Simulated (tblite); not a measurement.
**Geometry relaxation, with input and output: C7H5FO**

The run: geometry relaxation of C7H5FO (3-fluorobenzaldehyde), SMILES O=Cc1cccc(F)c1. Method and program: GFN2-xTB geometry optimisation, gas phase (tblite 0.8.0).

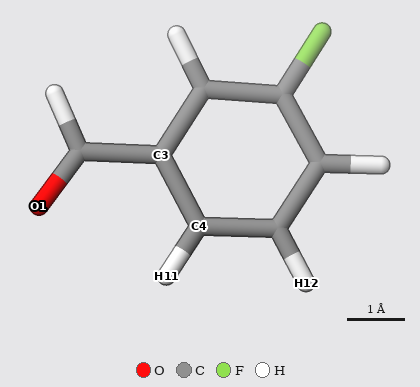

Fig. 1: The structure as given in the input (stick view, seen on its broad side; atoms are numbered from 1 in the order of the input). Bond lengths as drawn: C–C 1.39 to 1.45 Å, C–F 1.33 Å, C–H 1.07 to 1.12 Å and C–O 1.23 Å.

### The input
```
{"job": {"kind": "relax", "xc": "GFN2-xTB", "basis": "xTB"}, "charge": 0, "multiplicity": 1}
O      3.164800     0.378100    -0.327500
C      2.305200    -0.440800    -0.012300
C      0.886500    -0.165900     0.003700
C      0.404500     1.116700    -0.418300
C     -0.966600     1.367100    -0.393700
C     -1.876300     0.379500    -0.023900
C     -1.390300    -0.861000     0.367200
F     -2.249900    -1.804500     0.756700
C     -0.020900    -1.157900     0.390000
H      2.604800    -1.463500     0.340000
H      1.105300     1.869900    -0.708700
H     -1.333000     2.342300    -0.714000
H     -2.945100     0.576300     0.001400
H      0.309400    -2.137300     0.695200
```

The first line tells a small driver script what to run in tblite; the rest is the geometry in Å.

Launched with:
```bash
OMP_NUM_THREADS=1 python <driver script> task.json out
```

### Output
```
step      E/eV     max force
  0    -715.56559    2.015
  1    -715.61347    2.127
  2    -715.64473    0.534
  3    -715.65212    0.250
  4    -715.65687    0.154
  5    -715.65860    0.084
  6    -715.65892    0.071
  7    -715.65941    0.057
  8    -715.65965    0.038
  9    -715.65975    0.021
 10    -715.65981    0.027
 11    -715.65985    0.027
 12    -715.65987    0.016
 13    -715.65989    0.012
 14    -715.65990    0.010
```

### Trajectory as extended XYZ (Å, eV, eV/Å), 15 frames, from step=0 to step=14
```
14
Properties=species:S:1:pos:R:3:forces:R:3 step=0 energy=-715.56559
O     3.1648    0.3781   -0.3275   -1.0780  -1.1760   0.3510
C     2.3052   -0.4408   -0.0123    1.8160   0.8680  -0.0860
C     0.8865   -0.1659    0.0037   -1.1330   0.8370  -0.4610
C     0.4045    1.1167   -0.4183   -0.6340  -1.3420   0.7040
C    -0.9666    1.3671   -0.3937    0.4290   0.0420  -0.2870
C    -1.8763    0.3795   -0.0239    0.1760   0.0540   0.1540
C    -1.3903   -0.8610    0.3672    0.8720   0.2800  -0.0670
F    -2.2499   -1.8045    0.7567   -0.2750  -0.2830   0.0670
C    -0.0209   -1.1579    0.3900   -0.5970   0.6020  -0.2050
H     2.6048   -1.4635    0.3400   -0.1790   0.3830  -0.2160
H     1.1053    1.8699   -0.7087    0.2170   0.1200  -0.0770
H    -1.3330    2.3423   -0.7140    0.0870  -0.2980   0.1470
H    -2.9451    0.5763    0.0014    0.2850  -0.0900  -0.0500
H     0.3094   -2.1373    0.6952    0.0150   0.0010   0.0260
14
Properties=species:S:1:pos:R:3:forces:R:3 step=1 energy=-715.61347
O     3.1494    0.3614   -0.3225    1.4950   1.2320  -0.5650
C     2.3312   -0.4285   -0.0135   -1.5960  -1.2140   0.7090
C     0.8703   -0.1540   -0.0029    0.0840  -0.2250  -0.0900
C     0.3955    1.0975   -0.4083    0.1940   0.2420   0.0360
C    -0.9604    1.3677   -0.3978   -0.3590  -0.2100  -0.0800
C    -1.8738    0.3803   -0.0217    0.3020   0.2550   0.0350
C    -1.3778   -0.8570    0.3662   -0.2630   0.0320   0.0800
F    -2.2538   -1.8086    0.7576    0.0610   0.0550  -0.0640
C    -0.0294   -1.1493    0.3871    0.1940  -0.0230  -0.0430
H     2.6022   -1.4580    0.3369   -0.1240   0.2190  -0.1330
H     1.1084    1.8717   -0.7098   -0.2470  -0.4200   0.1390
H    -1.3317    2.3381   -0.7119    0.1020  -0.1710   0.0890
H    -2.9410    0.5751    0.0007    0.2380  -0.0910  -0.0350
H     0.3096   -2.1373    0.6955   -0.0800   0.3180  -0.0790
14
Properties=species:S:1:pos:R:3:forces:R:3 step=2 energy=-715.64473
O     3.1608    0.3701   -0.3269   -0.2040  -0.3710   0.0880
C     2.3204   -0.4377   -0.0073    0.1000   0.5240  -0.0330
C     0.8688   -0.1543   -0.0046    0.1880  -0.2070  -0.0530
C     0.3959    1.0970   -0.4065    0.0490   0.2600   0.0010
C    -0.9628    1.3659   -0.3991   -0.0920  -0.1170  -0.0870
C    -1.8707    0.3827   -0.0211    0.1050   0.0930   0.0750
C    -1.3784   -0.8562    0.3668   -0.1690  -0.0160   0.0820
F    -2.2538   -1.8087    0.7572    0.0660   0.0820  -0.0670
C    -0.0289   -1.1483    0.3863    0.0060  -0.0640  -0.0170
H     2.6007   -1.4552    0.3353   -0.0940   0.0940  -0.0730
H     1.1066    1.8681   -0.7087   -0.1820  -0.3480   0.1170
H    -1.3307    2.3359   -0.7108    0.0720  -0.1120   0.0630
H    -2.9383    0.5741    0.0003    0.2160  -0.0750  -0.0330
H     0.3089   -2.1344    0.6949   -0.0610   0.2580  -0.0640
14
Properties=species:S:1:pos:R:3:forces:R:3 step=3 energy=-715.65212
O     3.1607    0.3674   -0.3267   -0.0210  -0.1280   0.0130
C     2.3190   -0.4330   -0.0065    0.0570   0.1800   0.0330
C     0.8713   -0.1574   -0.0055   -0.0550   0.0820  -0.0930
C     0.3969    1.1007   -0.4064   -0.1280  -0.1750   0.1250
C    -0.9646    1.3640   -0.4004    0.1420  -0.0140  -0.0970
C    -1.8688    0.3844   -0.0201    0.0130  -0.0670   0.1060
C    -1.3811   -0.8563    0.3680    0.0640   0.0410   0.0380
F    -2.2528   -1.8075    0.7562   -0.0130   0.0160  -0.0330
C    -0.0285   -1.1491    0.3860   -0.1090   0.0970  -0.0590
H     2.5993   -1.4536    0.3341   -0.1050   0.1100  -0.0630
H     1.1038    1.8628   -0.7070   -0.0160  -0.1370   0.0420
H    -1.3295    2.3341   -0.7099    0.0380  -0.0680   0.0420
H    -2.9350    0.5729   -0.0002    0.1490  -0.0490  -0.0300
H     0.3079   -2.1305    0.6939   -0.0170   0.1110  -0.0220
14
Properties=species:S:1:pos:R:3:forces:R:3 step=4 energy=-715.65687
O     3.1618    0.3649   -0.3270    0.0830   0.0350  -0.0250
C     2.3181   -0.4288   -0.0045   -0.0190   0.0010   0.0220
C     0.8710   -0.1572   -0.0080   -0.0930   0.0400  -0.0160
C     0.3950    1.0990   -0.4036   -0.0470  -0.1360   0.0560
C    -0.9633    1.3626   -0.4030    0.0350  -0.0430  -0.0230
C    -1.8670    0.3844   -0.0175    0.0480  -0.0350   0.0520
C    -1.3810   -0.8554    0.3693    0.0400   0.0230   0.0280
F    -2.2527   -1.8068    0.7551   -0.0290  -0.0010  -0.0160
C    -0.0303   -1.1475    0.3846   -0.0100   0.0950  -0.0560
H     2.5965   -1.4503    0.3321   -0.1020   0.0720  -0.0280
H     1.1020    1.8573   -0.7052    0.0350  -0.0620   0.0200
H    -1.3281    2.3316   -0.7084    0.0180  -0.0080   0.0110
H    -2.9303    0.5713   -0.0010    0.0400  -0.0210  -0.0200
H     0.3071   -2.1262    0.6930    0.0010   0.0400  -0.0060
14
Properties=species:S:1:pos:R:3:forces:R:3 step=5 energy=-715.65860
O     3.1639    0.3638   -0.3276    0.0530   0.0620  -0.0150
C     2.3173   -0.4258   -0.0030   -0.0260  -0.0180  -0.0270
C     0.8692   -0.1571   -0.0096    0.0260   0.0280   0.0220
C     0.3936    1.0963   -0.4012   -0.0100  -0.0170  -0.0220
C    -0.9628    1.3604   -0.4049    0.0180   0.0140   0.0070
C    -1.8645    0.3845   -0.0152   -0.0350  -0.0310   0.0210
C    -1.3808   -0.8546    0.3708    0.0220  -0.0160   0.0240
F    -2.2531   -1.8063    0.7541   -0.0210   0.0000  -0.0070
C    -0.0311   -1.1449    0.3827   -0.0100  -0.0280   0.0000
H     2.5927   -1.4469    0.3303   -0.0820   0.0170   0.0070
H     1.1012    1.8523   -0.7036    0.0560  -0.0230   0.0100
H    -1.3268    2.3299   -0.7073    0.0080   0.0100  -0.0060
H    -2.9267    0.5699   -0.0019   -0.0120  -0.0060  -0.0110
H     0.3065   -2.1225    0.6922    0.0110   0.0090  -0.0030
14
Properties=species:S:1:pos:R:3:forces:R:3 step=6 energy=-715.65892
O     3.1647    0.3643   -0.3278    0.0150   0.0300  -0.0020
C     2.3171   -0.4252   -0.0033    0.0080   0.0120  -0.0360
C     0.8694   -0.1568   -0.0095    0.0020   0.0020   0.0260
C     0.3933    1.0958   -0.4013    0.0150   0.0030  -0.0270
C    -0.9625    1.3603   -0.4051   -0.0240  -0.0060   0.0200
C    -1.8647    0.3840   -0.0146    0.0040  -0.0020   0.0040
C    -1.3805   -0.8547    0.3714   -0.0030  -0.0120   0.0180
F    -2.2534   -1.8062    0.7538   -0.0180  -0.0050  -0.0030
C    -0.0313   -1.1450    0.3825    0.0240  -0.0050  -0.0030
H     2.5909   -1.4462    0.3301   -0.0700   0.0070   0.0080
H     1.1019    1.8512   -0.7032    0.0510  -0.0190   0.0080
H    -1.3265    2.3298   -0.7072    0.0070   0.0110  -0.0080
H    -2.9263    0.5696   -0.0022   -0.0280  -0.0040  -0.0080
H     0.3066   -2.1218    0.6920    0.0170  -0.0120   0.0020
14
Properties=species:S:1:pos:R:3:forces:R:3 step=7 energy=-715.65941
O     3.1661    0.3655   -0.3280   -0.0300  -0.0140   0.0100
C     2.3171   -0.4239   -0.0047    0.0280   0.0410  -0.0270
C     0.8697   -0.1562   -0.0088   -0.0050  -0.0100   0.0070
C     0.3931    1.0950   -0.4019    0.0180   0.0340  -0.0200
C    -0.9626    1.3599   -0.4048   -0.0270  -0.0060   0.0200
C    -1.8647    0.3834   -0.0135    0.0130   0.0230  -0.0110
C    -1.3801   -0.8552    0.3727   -0.0170  -0.0040   0.0030
F    -2.2544   -1.8062    0.7534   -0.0070  -0.0090   0.0010
C    -0.0311   -1.1451    0.3820    0.0270   0.0000   0.0120
H     2.5866   -1.4449    0.3301   -0.0380  -0.0050   0.0050
H     1.1042    1.8490   -0.7024    0.0340  -0.0140   0.0030
H    -1.3258    2.3299   -0.7073    0.0040   0.0010  -0.0060
H    -2.9265    0.5690   -0.0029   -0.0240  -0.0070  -0.0020
H     0.3071   -2.1211    0.6918    0.0230  -0.0300   0.0050
14
Properties=species:S:1:pos:R:3:forces:R:3 step=8 energy=-715.65965
O     3.1667    0.3664   -0.3281   -0.0310  -0.0210   0.0060
C     2.3173   -0.4228   -0.0060    0.0100   0.0300  -0.0030
C     0.8698   -0.1557   -0.0082   -0.0140  -0.0050  -0.0120
C     0.3932    1.0950   -0.4027    0.0120   0.0280  -0.0020
C    -0.9629    1.3598   -0.4043   -0.0130   0.0040   0.0090
C    -1.8648    0.3831   -0.0130    0.0120   0.0190  -0.0100
C    -1.3800   -0.8556    0.3735   -0.0140   0.0050  -0.0070
F    -2.2551   -1.8064    0.7531    0.0040  -0.0070   0.0020
C    -0.0306   -1.1454    0.3820    0.0150   0.0020   0.0190
H     2.5831   -1.4443    0.3302   -0.0140  -0.0050  -0.0030
H     1.1064    1.8477   -0.7019    0.0190  -0.0080  -0.0020
H    -1.3254    2.3300   -0.7075    0.0010  -0.0050  -0.0020
H    -2.9271    0.5685   -0.0033   -0.0090  -0.0090   0.0010
H     0.3079   -2.1213    0.6918    0.0210  -0.0260   0.0040
14
Properties=species:S:1:pos:R:3:forces:R:3 step=9 energy=-715.65975
O     3.1667    0.3668   -0.3282   -0.0160  -0.0110   0.0000
C     2.3173   -0.4222   -0.0065   -0.0110   0.0080   0.0100
C     0.8697   -0.1555   -0.0082   -0.0140  -0.0030  -0.0150
C     0.3933    1.0953   -0.4030    0.0010   0.0160   0.0080
C    -0.9630    1.3599   -0.4039    0.0040   0.0070   0.0020
C    -1.8648    0.3832   -0.0129    0.0050   0.0100  -0.0060
C    -1.3801   -0.8556    0.3737    0.0000   0.0030  -0.0070
F    -2.2554   -1.8066    0.7531    0.0080  -0.0030   0.0000
C    -0.0303   -1.1455    0.3824    0.0010   0.0020   0.0180
H     2.5815   -1.4441    0.3302   -0.0040  -0.0010  -0.0060
H     1.1077    1.8470   -0.7017    0.0130  -0.0040  -0.0040
H    -1.3252    2.3300   -0.7076   -0.0030  -0.0020  -0.0020
H    -2.9275    0.5682   -0.0035    0.0010  -0.0090   0.0010
H     0.3086   -2.1219    0.6919    0.0160  -0.0130   0.0010
14
Properties=species:S:1:pos:R:3:forces:R:3 step=10 energy=-715.65981
O     3.1665    0.3668   -0.3282   -0.0050  -0.0010  -0.0030
C     2.3170   -0.4218   -0.0065   -0.0220  -0.0090   0.0130
C     0.8693   -0.1554   -0.0085   -0.0110   0.0030  -0.0100
C     0.3934    1.0959   -0.4030   -0.0010   0.0000   0.0120
C    -0.9630    1.3602   -0.4037    0.0080   0.0110  -0.0030
C    -1.8648    0.3835   -0.0130    0.0020  -0.0050   0.0000
C    -1.3801   -0.8557    0.3737    0.0060   0.0030  -0.0040
F    -2.2553   -1.8068    0.7530    0.0090   0.0010  -0.0020
C    -0.0301   -1.1456    0.3830   -0.0050  -0.0020   0.0120
H     2.5804   -1.4440    0.3301   -0.0010   0.0020  -0.0060
H     1.1088    1.8466   -0.7017    0.0080  -0.0010  -0.0040
H    -1.3252    2.3300   -0.7078   -0.0050   0.0030  -0.0020
H    -2.9277    0.5678   -0.0035    0.0070  -0.0080   0.0000
H     0.3094   -2.1225    0.6919    0.0090   0.0030  -0.0020
14
Properties=species:S:1:pos:R:3:forces:R:3 step=11 energy=-715.65985
O     3.1661    0.3667   -0.3283   -0.0020   0.0040  -0.0030
C     2.3164   -0.4215   -0.0064   -0.0210  -0.0160   0.0070
C     0.8689   -0.1553   -0.0089   -0.0050   0.0000   0.0010
C     0.3935    1.0963   -0.4028   -0.0050  -0.0040   0.0080
C    -0.9629    1.3605   -0.4036    0.0090   0.0060  -0.0030
C    -1.8646    0.3836   -0.0131    0.0000  -0.0060   0.0010
C    -1.3801   -0.8556    0.3736    0.0120  -0.0030   0.0010
F    -2.2551   -1.8069    0.7530    0.0060   0.0030  -0.0020
C    -0.0300   -1.1457    0.3836   -0.0070   0.0000   0.0030
H     2.5797   -1.4439    0.3299    0.0000   0.0010  -0.0040
H     1.1096    1.8463   -0.7018    0.0040   0.0000  -0.0030
H    -1.3253    2.3300   -0.7079   -0.0070   0.0080  -0.0020
H    -2.9277    0.5674   -0.0036    0.0100  -0.0060  -0.0010
H     0.3100   -2.1228    0.6919    0.0050   0.0110  -0.0030
14
Properties=species:S:1:pos:R:3:forces:R:3 step=12 energy=-715.65987
O     3.1656    0.3665   -0.3283   -0.0050   0.0030  -0.0010
C     2.3158   -0.4215   -0.0061   -0.0100  -0.0130  -0.0010
C     0.8684   -0.1553   -0.0091    0.0000   0.0040   0.0080
C     0.3936    1.0966   -0.4025    0.0000  -0.0060   0.0030
C    -0.9628    1.3608   -0.4035    0.0010   0.0060  -0.0020
C    -1.8644    0.3837   -0.0131    0.0040  -0.0090   0.0010
C    -1.3799   -0.8556    0.3736    0.0050   0.0000   0.0030
F    -2.2549   -1.8069    0.7529    0.0020   0.0020  -0.0020
C    -0.0300   -1.1457    0.3840   -0.0010  -0.0020  -0.0030
H     2.5793   -1.4439    0.3297   -0.0010  -0.0020  -0.0010
H     1.1102    1.8460   -0.7019    0.0000   0.0000  -0.0010
H    -1.3255    2.3302   -0.7080   -0.0060   0.0070  -0.0010
H    -2.9275    0.5670   -0.0037    0.0080  -0.0040  -0.0020
H     0.3106   -2.1228    0.6918    0.0020   0.0130  -0.0020
14
Properties=species:S:1:pos:R:3:forces:R:3 step=13 energy=-715.65989
O     3.1652    0.3664   -0.3283   -0.0070   0.0010   0.0010
C     2.3153   -0.4217   -0.0060    0.0000  -0.0060  -0.0050
C     0.8682   -0.1553   -0.0091    0.0020   0.0010   0.0120
C     0.3936    1.0967   -0.4023   -0.0020   0.0010  -0.0020
C    -0.9627    1.3611   -0.4035   -0.0010   0.0010   0.0000
C    -1.8641    0.3836   -0.0131    0.0040   0.0000  -0.0010
C    -1.3797   -0.8556    0.3736    0.0030  -0.0030   0.0040
F    -2.2547   -1.8068    0.7528   -0.0010   0.0000  -0.0010
C    -0.0300   -1.1457    0.3843    0.0010   0.0020  -0.0070
H     2.5790   -1.4439    0.3295   -0.0010  -0.0050   0.0010
H     1.1105    1.8458   -0.7020   -0.0020  -0.0010   0.0000
H    -1.3257    2.3304   -0.7081   -0.0040   0.0050  -0.0010
H    -2.9272    0.5667   -0.0038    0.0050  -0.0030  -0.0030
H     0.3110   -2.1226    0.6918    0.0020   0.0070   0.0000
14
Properties=species:S:1:pos:R:3:forces:R:3 step=14 energy=-715.65990
O     3.1647    0.3663   -0.3283   -0.0070  -0.0020   0.0010
C     2.3149   -0.4219   -0.0060    0.0060   0.0010  -0.0060
C     0.8680   -0.1552   -0.0089    0.0020   0.0040   0.0090
C     0.3936    1.0968   -0.4022    0.0010   0.0020  -0.0030
C    -0.9627    1.3613   -0.4036   -0.0050   0.0010   0.0000
C    -1.8639    0.3835   -0.0132    0.0050   0.0010  -0.0010
C    -1.3795   -0.8556    0.3737   -0.0030   0.0010   0.0020
F    -2.2545   -1.8068    0.7528   -0.0030  -0.0010   0.0000
C    -0.0300   -1.1456    0.3843    0.0040   0.0010  -0.0050
H     2.5788   -1.4440    0.3294   -0.0010  -0.0070   0.0010
H     1.1108    1.8457   -0.7021   -0.0030  -0.0020   0.0010
H    -1.3259    2.3306   -0.7081   -0.0020   0.0000   0.0010
H    -2.9269    0.5664   -0.0039    0.0020  -0.0020  -0.0030
H     0.3113   -2.1223    0.6917    0.0030   0.0020   0.0020
```

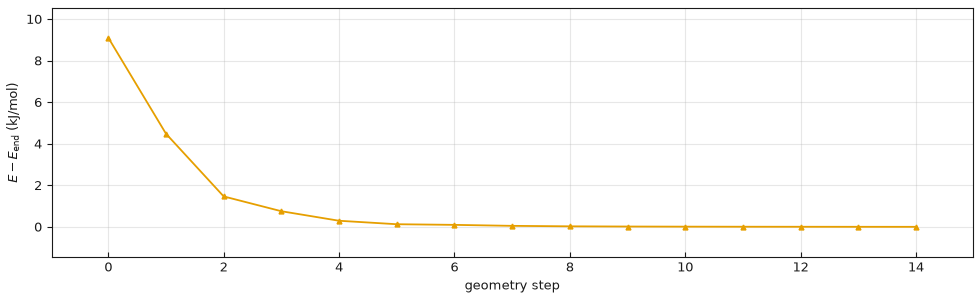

Fig. 2: Progress of the relaxation, step by step (steps are counted from 0).

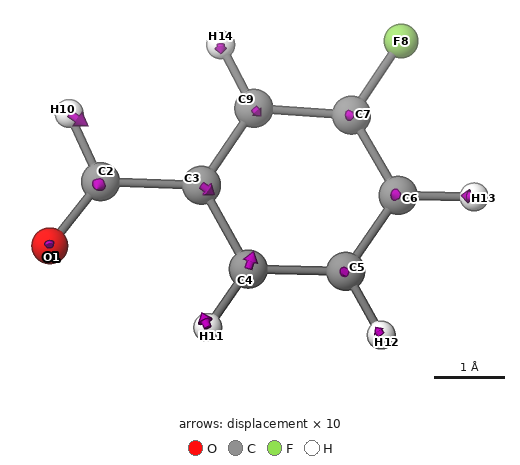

Fig. 3: The starting structure with the displacements as pink arrows, magnified 10 times (ball-and-stick view, seen at a tilt). The two geometries are laid on each other by the best rigid fit. The energy falls by 9.10 kJ/mol in 14 geometry steps. Largest force component: 1.8 eV/Å at the start, 0.009 eV/Å at the end. H10 moves most after the best rigid fit: 0.034 Å. By element the largest moves are H 0.034 Å, C 0.028 Å, O 0.012 Å, F 0.006 Å. Among the contacts that change: C3–C4 1.434 → 1.395 Å, C2–C3 1.445 → 1.471 Å, O1–C2 1.228 → 1.203 Å, C7–C9 1.401 → 1.380 Å. (Atoms are counted from 1 in the order of the input.)

### Key numbers

| quantity | value |
| --- | --- |
| outcome | converged |
| total energy | −715.6599 eV |
| hardware | 1 CPU thread, shared host |
| peak memory | 0.19 GiB |

Time and hardware: the GFN2-xTB geometry optimisation behind this (14 atoms in its input) took 0.17 s (wall time) on one thread of Intel Xeon 6975P-C. The machine was shared with other jobs.
